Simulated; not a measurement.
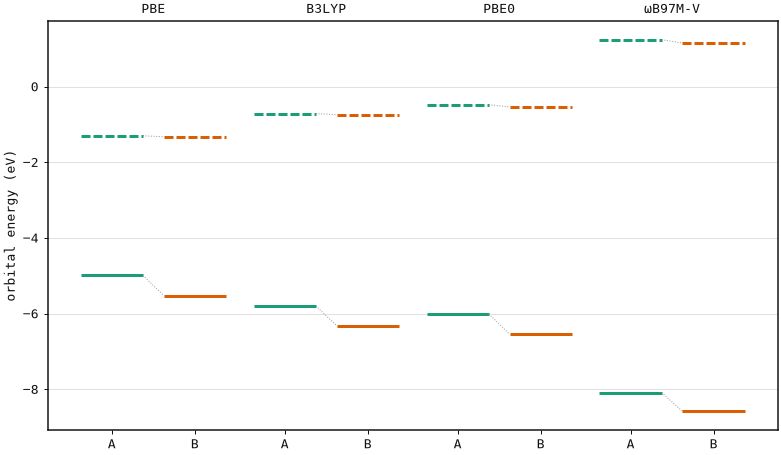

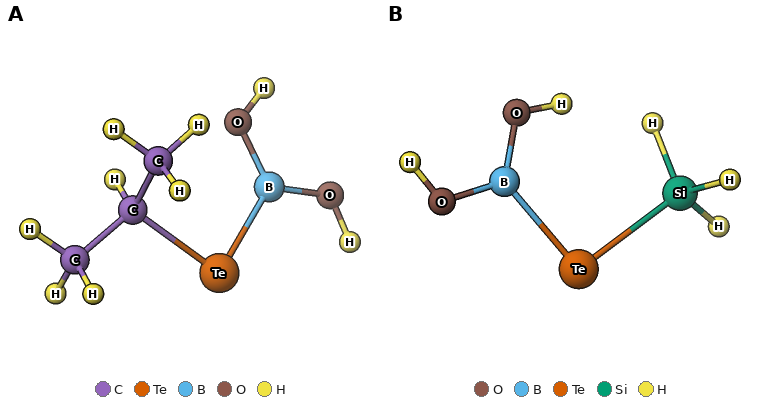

One change: A, C₃H₉BO₂Te (SMILES CC(C)[Te]B(O)O), becomes B, BSiH₅TeO₂ (SMILES OB(O)[Te][SiH3]). C₃H₇ on Te is replaced by SiH₃. HOMO (solid) and LUMO (dashed) computed in def2-TZVPP at PBE0-D4/def2-TZVP geometries, both minima by their frequencies, gas phase. Empty levels above zero depend strongly on the basis.

### What does the change do to HOMO and LUMO?

PBE: the HOMO falls by 0.53 eV, the LUMO falls by 0.03 eV, and the separation goes from 3.69 to 4.20 eV. B3LYP: the HOMO falls by 0.52 eV, the LUMO falls by 0.03 eV, and the separation goes from 5.09 to 5.57 eV. PBE0: the HOMO falls by 0.54 eV, the LUMO falls by 0.06 eV, and the separation goes from 5.53 to 6.01 eV. ωB97M-V: the HOMO falls by 0.50 eV, the LUMO falls by 0.09 eV, and the separation goes from 9.33 to 9.74 eV.

### Do the functionals agree on the effect?

They agree on the direction for both levels; the HOMO shift lies between −0.54 and −0.50 eV and the LUMO shift between −0.09 and −0.03 eV, while the separations themselves differ by up to 5.6 eV between functionals.

Known limits of this run: core potentials past krypton; spin-orbit coupling is left out, and with Te it can shift these values; one conformer of each flexible molecule.
